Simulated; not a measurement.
# Br on Fe(100): change of the work function, part 4 of 7

Aim: the work function of Fe(100) at several coverages of Br (hollow site), and the dipole that each adsorbate carries.

Plane-wave DFT, PBE, built-in PAW (the session's first sound run).

So far, work function, upper face (eV): step 2 (the clean slab) 3.86; step 3 (21 atoms, coverage 0.25 ML, cell 2x2) 4.29.

## (4) The covered slab, k-mesh 5×5×1, coverage 0.5 ML (continued)

Relaxation path:

| step | energy less that of the first step (eV) | largest force component (eV/Å) |
| --- | --- | --- |
| 1 | 0.0000 | 0.7447 |
| 2 | -0.1070 | 0.4657 |
| 3 | -0.1526 | 0.0322 |
| 4 | -0.1529 | 0.0043 |

The run keeps the 16 symmetry operations that it works with, so distortions that break them were not tested.

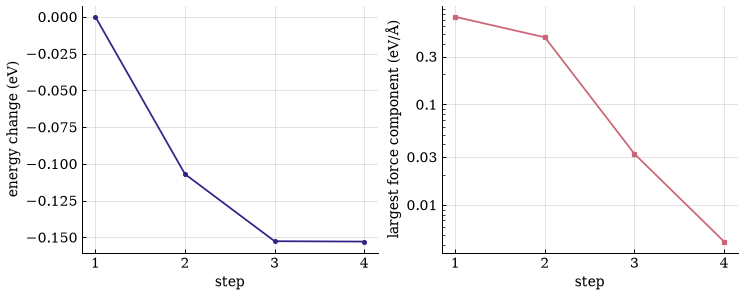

Energy and largest force along the relaxation.

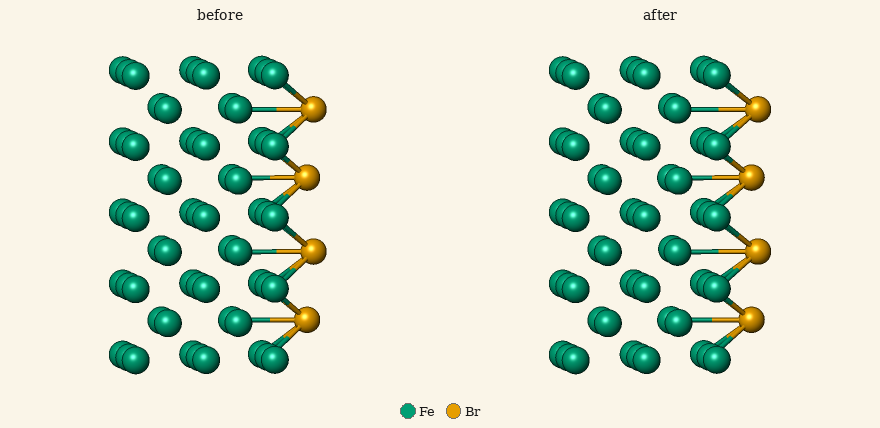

The structure before and after the relaxation, drawn at the same scale. Bonds to atoms that aren't drawn are left out.

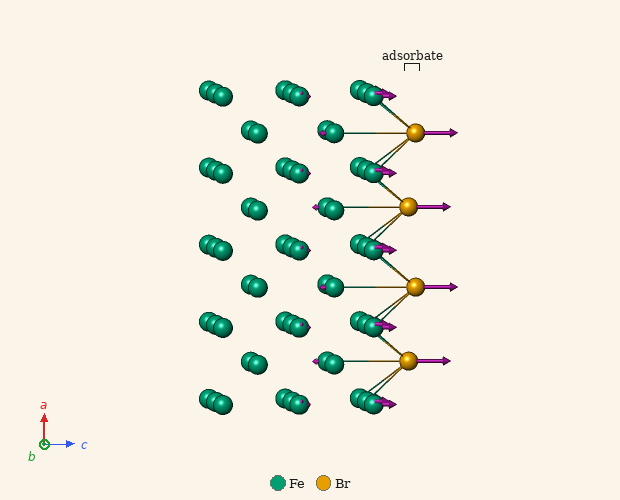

Displacements in the relaxation, exaggerated; the longest in the cell stands for 0.18 Å. Bonds to atoms that aren't drawn are left out. 2×1×1 cells are drawn. Some periodic images of atoms are drawn too.

The atoms that moved most (Å):

| atom | dx | dy | dz | length |
| --- | --- | --- | --- | --- |
| Br21 | 0.000 | 0.000 | 0.183 | 0.183 |
| Br22 | 0.000 | 0.000 | 0.183 | 0.183 |
| Fe5 | 0.000 | 0.000 | 0.080 | 0.080 |
| Fe10 | 0.000 | 0.000 | 0.080 | 0.080 |
| Fe15 | 0.000 | 0.000 | 0.080 | 0.080 |
| Fe20 | 0.000 | 0.000 | 0.080 | 0.080 |
| Fe19 | 0.000 | 0.000 | -0.037 | 0.037 |
| Fe4 | 0.000 | 0.000 | -0.037 | 0.037 |

The relaxed structure:

```
Fe Br
1.0
     5.74000    0.00000    0.00000
     0.00000    5.74000    0.00000
     0.00000    0.00000   25.33343
Fe Br
20 2
Cartesian
  0.0000 0.0000 9.0000
  1.4350 1.4350 10.4350
  0.0000 0.0000 11.8717
  1.4350 1.4350 13.2542
  0.0000 0.0000 14.7156
  0.0000 2.8700 9.0000
  1.4350 4.3050 10.4350
  0.0000 2.8700 11.8717
  1.4350 4.3050 13.2962
  0.0000 2.8700 14.7156
  2.8700 0.0000 9.0000
  4.3050 1.4350 10.4350
  2.8700 0.0000 11.8717
  4.3050 1.4350 13.2962
  2.8700 0.0000 14.7156
  2.8700 2.8700 9.0000
  4.3050 4.3050 10.4350
  2.8700 2.8700 11.8717
  4.3050 4.3050 13.2542
  2.8700 2.8700 14.7156
  1.4350 1.4350 16.5159
  4.3050 4.3050 16.5159
```

Numbers from this step:

```yaml
energy_at_zero_smearing: -95169.7714 eV
total_moment: 52.73 μB
work_function_upper_face: 4.631 eV
work_function_lower_face: 3.899 eV
dipole_along_the_normal: -0.1333 e·Å
step_between_the_vacuum_levels: 0.7320 eV
```

The density of states has structure finer than the step of the table below, so its rows give means over 0.5 eV, whole bins alone (the curve runs from -8 to 1.98 eV). Peaks (eV: height): total -3.13: 69.0, -1.26: 85.0, -1.20: 94.3, -1.08: 101, -0.99: 93.5, -0.93: 102, 1.41: 63.4; up -3.22: 57.4, -3.13: 64.0, -1.26: 70.0, -1.20: 67.7, -1.08: 69.3, -0.99: 66.8, -0.93: 75.9; down 0.90: 37.0, 1.32: 38.7, 1.41: 59.8, 1.56: 46.5, 1.74: 45.9, 1.83: 56.7, 1.92: 52.8.

Density of states against energy, zero at the Fermi level; means over each step; values in states/eV a cell:

| energy (eV) | total | up | down |
| --- | --- | --- | --- |
| -7.5 | 1.22 | 0.696 | 0.523 |
| -7.0 | 1.89 | 0.927 | 0.961 |
| -6.5 | 2.10 | 1.63 | 0.467 |
| -6.0 | 3.80 | 2.12 | 1.68 |
| -5.5 | 6.44 | 4.07 | 2.37 |
| -5.0 | 11.9 | 7.68 | 4.24 |
| -4.5 | 19.1 | 14.1 | 4.99 |
| -4.0 | 22.0 | 16.4 | 5.66 |
| -3.5 | 26.2 | 21.2 | 4.96 |
| -3.0 | 37.1 | 31.0 | 6.10 |
| -2.5 | 35.8 | 25.8 | 9.98 |
| -2.0 | 33.1 | 21.2 | 11.9 |
| -1.5 | 43.7 | 26.2 | 17.5 |
| -1.0 | 56.5 | 34.8 | 21.7 |
| -0.5 | 31.1 | 15.7 | 15.4 |
| 0.0 | 22.1 | 6.39 | 15.7 |
| 0.5 | 17.6 | 3.20 | 14.4 |
| 1.0 | 20.4 | 2.90 | 17.5 |
| 1.5 | 38.7 | 3.37 | 35.4 |

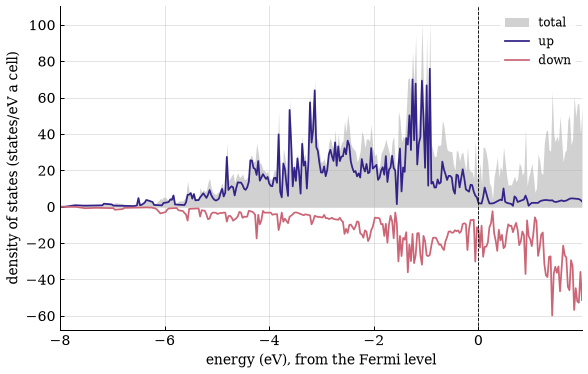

Density of states against energy. Down spins are drawn negative.

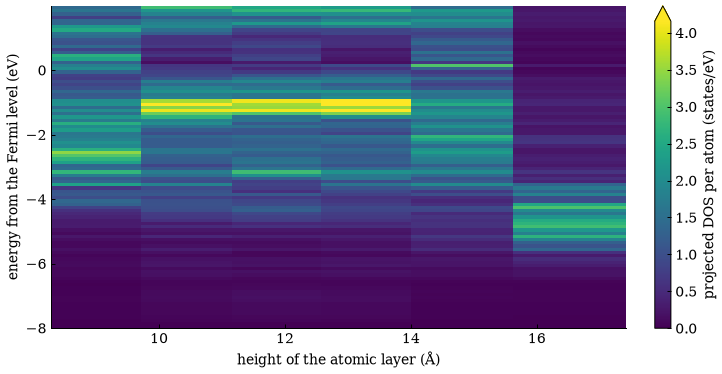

Projected DOS per atom over height of the atomic layer and energy from the Fermi level. Layers: Fe4 Fe4 Fe4 Fe4 Fe4 Br2 from below.

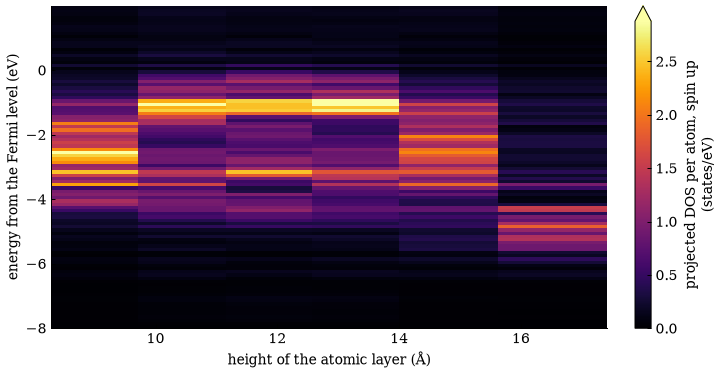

Projected DOS per atom, spin up over height of the atomic layer and energy from the Fermi level. Layers: Fe4 Fe4 Fe4 Fe4 Fe4 Br2 from below.

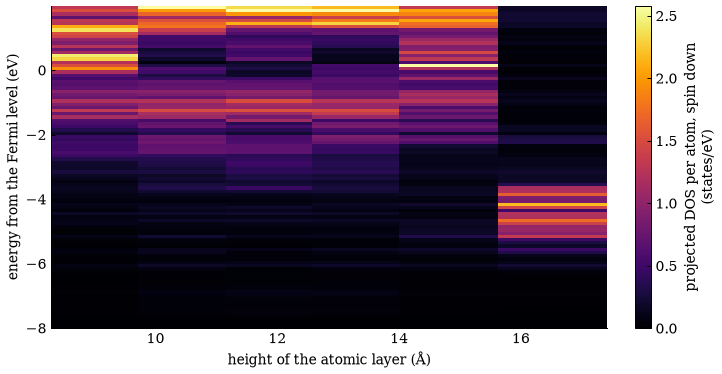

Projected DOS per atom, spin down over height of the atomic layer and energy from the Fermi level. Layers: Fe4 Fe4 Fe4 Fe4 Fe4 Br2 from below.

Site moment by atom:

| atom | site moment (μB) |
| --- | --- |
| Fe1 | 2.97 |
| Fe2 | 2.45 |
| Fe3 | 2.41 |
| Fe4 | 2.34 |
| Fe5 | 2.90 |
| Fe6 | 2.97 |
| Fe7 | 2.41 |
| Fe8 | 2.41 |
| Fe9 | 2.49 |
| Fe10 | 2.90 |
| Fe11 | 2.97 |
| Fe12 | 2.41 |
| Fe13 | 2.41 |
| Fe14 | 2.49 |
| Fe15 | 2.90 |
| Fe16 | 2.97 |
| Fe17 | 2.45 |
| Fe18 | 2.41 |
| Fe19 | 2.34 |
| Fe20 | 2.90 |
| Br21 | 0.07 |
| Br22 | 0.07 |

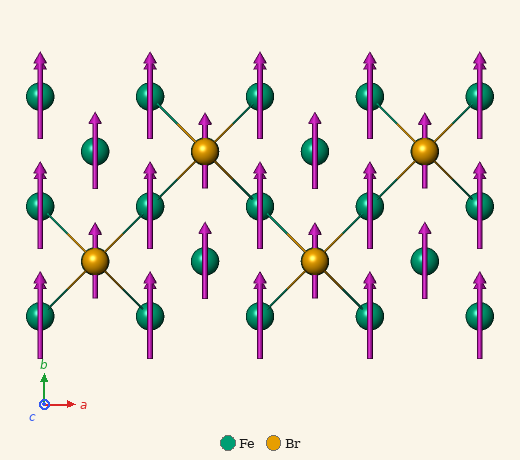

Site moment as arrows, the longest 2.97 μB. Up and down stand for the sign. Arrows give size and sign along the axis of quantisation, drawn up and down the page. Bonds to atoms that aren't drawn are left out. 2×1×1 cells are drawn. Some periodic images of atoms are drawn too.

The relaxation took 4 steps and lowered the energy by 0.15 eV; the largest force on the free atoms ends at 0.0043 eV/Å.

The covered face has 4.63 eV, +0.77 eV against the clean one; the bare back face has moved by +0.07 eV, a measure of how thin the slab is.

## (5) The covered slab, k-mesh 10×10×1, coverage 1 ML

System of this step: Br/Fe(100). The cell holds 6 atoms: 5 Fe and 1 Br. Cell: a = 2.870 Å, b = 2.870 Å, c = 25.333 Å, α = 90.0°, β = 90.0°, γ = 90.0°. Vacuum lies along c.

Another coverage, to see how the dipoles act on each other as their distance changes.

File input.yaml:

```yaml
crystal:
  lattice:
    - [2.87, 0.0, 0.0]
    - [0.0, 2.87, 0.0]
    - [0.0, 0.0, 25.3334265449]
  atoms:
    - { symbol: Fe, position: [0.0, 0.0, 0.3552618507], spin: 2.97 }
    - { symbol: Fe, position: [0.5, 0.5, 0.4119063792], spin: 2.38 }
    - { symbol: Fe, position: [0.0, 0.0, 0.4678738623], spin: 2.5 }
    - { symbol: Fe, position: [0.5, 0.5, 0.5246654936], spin: 2.31 }
    - { symbol: Fe, position: [0.0, 0.0, 0.577716009], spin: 2.92 }
    - { symbol: Br, position: [0.5, 0.5, 0.6447381493] }
magnetization:
  spin_polarized: true
kpoints:
  mp_grid: { grid: [10, 10, 1] }
hamiltonian:
  xc: pbe
scf:
  occupations: { method: fermi_dirac, width: 0.1 }
  convergence: { dr2_threshold: 1.0e-08 }
efield:
  axis: 3
  dipole_correction: true
  ramp_position: 0.97
  ramp_width: 0.06
relax:
  f_tol: 0.02
  max_steps: 60
  constraints: [{ sites: [0, 1] }]
output:
  bader: true
  write_potential: true
  write_density: true
  volumetric_format: npy
```

On the command line:

```bash
$ dft run input.yaml --threads 4 --pin off --max-ram 12288MiB --backend cpu --events-out ev --progress --plain --runs-dir out
```

Numbers of over 12 decimals in the logs are rounded to 6 here.

The log of the run:

```text
[...]
Crystal: 6 atoms, lattice volume = 208.669 Å³
Basis set: ecut = 420 eV, 4073 PW (Γ), exchange–correlation on 40×40×360 points (8 copies of the dense FFT grid, shifted against one another)
Bands: 61, of which v1, the nominal top of the filled ones, is band 44 counted from 1 (43 counted from 0)
[...]
--- Bader charges: 6 sites ---
  site symbol  charge [e]  shift [e]    m [muB]
     0     Fe      0.0520     0.0001     3.1037
     1     Fe     -0.0515     0.0001     2.3825
     2     Fe      0.0013     0.0000     2.3338
     3     Fe      0.0152     0.0001     2.4701
     4     Fe      0.3685     0.0008     2.8025
     5     Br     -0.3854     0.0009     0.1697
  estimated error of the sums over rays = 3.3e-4 e
[key lines of the parts left out:]
SCF converged after 10 iterations
Magnetization: 13.2623 μB (50.1312 up, 36.8688 down)
Free energy (F): -25183.465511 eV
Fermi energy:    3.481842 eV
Dipole field:    D = -0.019561 V/Å  (p = -0.022558 e·Å, saw-weighted, corrected)
Work function:   Φ+ = 4.3994 eV   Φ− = 3.9038 eV
```

Run time: 62 s. Hardware: 4 threads of Intel Xeon 6975P-C (Granite Rapids), shared host; peak memory 0.91 GiB; 3.9 min of CPU time.

Relaxation path:

| step | energy less that of the first step (eV) | largest force component (eV/Å) |
| --- | --- | --- |
| 1 | 0.0000 | 0.8338 |
| 2 | -0.0394 | 0.5227 |
| 3 | -0.0542 | 0.2094 |
| 4 | -0.0645 | 0.0351 |
| 5 | -0.0647 | 0.0389 |
| 6 | -0.0648 | 0.0005 |

Forces are held to the 8 operations that the run works with; a distortion that breaks them can't arise in this run.

The atoms that moved most (Å):

| atom | dx | dy | dz | length |
| --- | --- | --- | --- | --- |
| Br6 | 0.000 | 0.000 | 0.192 | 0.192 |
| Fe5 | 0.000 | 0.000 | 0.131 | 0.131 |
| Fe4 | 0.000 | 0.000 | -0.025 | 0.025 |
| Fe3 | 0.000 | 0.000 | 0.019 | 0.019 |

Final coordinates:

```xyz
6
Lattice="2.8700 0.0000 0.0000 0.0000 2.8700 0.0000 0.0000 0.0000 25.3334" Properties=species:S:1:pos:R:3
Fe    0.0000    0.0000    9.0000
Fe    1.4350    1.4350   10.4350
Fe    0.0000    0.0000   11.8717
Fe    1.4350    1.4350   13.2669
Fe    0.0000    0.0000   14.7664
Br    1.4350    1.4350   16.5258
```

The relaxation took 6 steps and lowered the energy by 0.065 eV; the largest force on the free atoms ends at 4.7e-4 eV/Å.

The covered face has 4.40 eV, +0.54 eV against the clean one; the bare back face has moved by +0.07 eV, a measure of how thin the slab is.

## (6) Work function against coverage

This step: plane-wave DFT, PBE, built-in PAW; work function against coverage.

The runs are now put side by side.

This step gave:

* work function of the clean face: 3.856 eV
* largest change of the work function: 0.7749 eV

Table of work function of the covered face by coverage:

| coverage (adsorbates/nm²) | work function of the covered face (eV) |
| --- | --- |
| 0.00 | 3.86 |
| 3.04 | 4.29 |
| 6.07 | 4.63 |
| 12.14 | 4.40 |

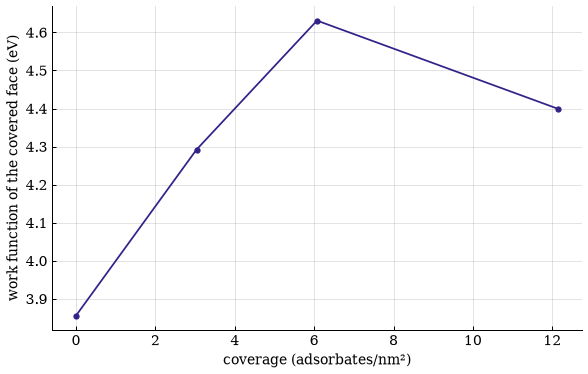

Work function of the covered face, plotted against coverage.

The dipole per adsorbate comes from the change of the cell's dipole. Coverage, by row:

| coverage (1/nm²) | coverage (ML) | work function (eV) | change (eV) | dipole per adsorbate, positive end outwards (debye) | mean height of the added atoms over the highest substrate atom (Å) |
| --- | --- | --- | --- | --- | --- |
| 3.035 | 0.25 | 4.292 | 0.4359 | -0.348 | 1.848 |
| 6.07 | 0.5 | 4.631 | 0.7749 | -0.309 | 1.8 |
| 12.14 | 1 | 4.399 | 0.5432 | -0.103 | 1.759 |

[end of part 4 of 7]

[Logs are printed without paths, hosts, clocks, repeated set-up lines and the standing remarks that a program may print on its own settings, such as how far it seeks lower states.]

[Hosts, paths, dates, database ids (printed as entryN), source tags and the programs' standing remarks are cut or masked in the printed files.]

[Maps of the electrostatic potential energy from the program leave out the sawtooth potential of an applied field or a dipole correction, so their vacuum need not be flat; planar profiles and work functions include it.]
